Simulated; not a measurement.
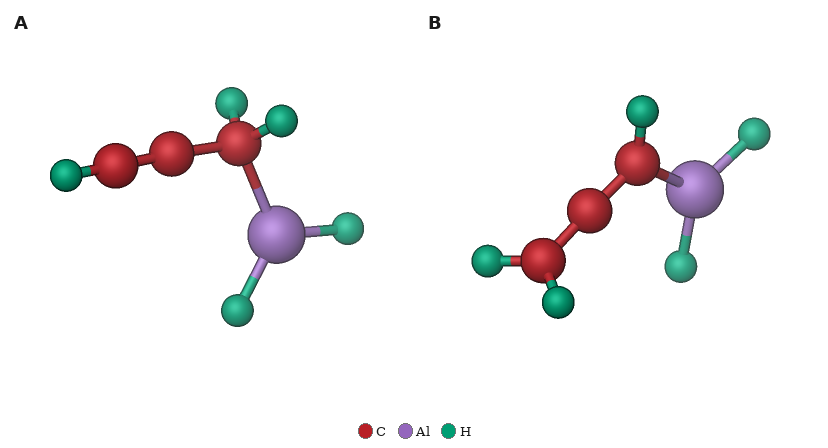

2 stationary structures of one formula. Geometries: PBE0-D4/def2-TZVP. Electronic energies: B3LYP-D4/def2-TZVPP, without zero-point energy. No frequency run is at hand to confirm each as a minimum. Each is one conformer, not always the lowest.

Which is lowest in energy, and by how much?

Answer. B is lowest; A lies 42.9 kJ/mol above it.

Give E(B) − E(A) in kJ/mol at these levels too: RHF-CCSD(T) (frozen core)/def2-TZVPP; r2SCAN-D4/def2-TZVPP; PBE0-D4/def2-TZVPP; B3LYP-D4/def2-TZVPP; PBE0-D4/def2-TZVP; PBE-D4/def2-TZVPP; ωB97M-V/def2-TZVPP.

```tsv
level	E(B) − E(A) (kJ/mol)
RHF-CCSD(T) (frozen core)/def2-TZVPP	−29.5
r2SCAN-D4/def2-TZVPP	−46.8
PBE0-D4/def2-TZVPP	−40.9
B3LYP-D4/def2-TZVPP	−42.9
PBE0-D4/def2-TZVP	−41.0
PBE-D4/def2-TZVPP	−46.3
ωB97M-V/def2-TZVPP	−34.3
```

Run times: 14 timed runs behind this (inputs of 9 atoms) needed 2.2 to 55 s of wall time each (median 4.4 s), on 2 threads of Arm Neoverse V1. The hosts were shared, so the times are rough. The program was a development build.
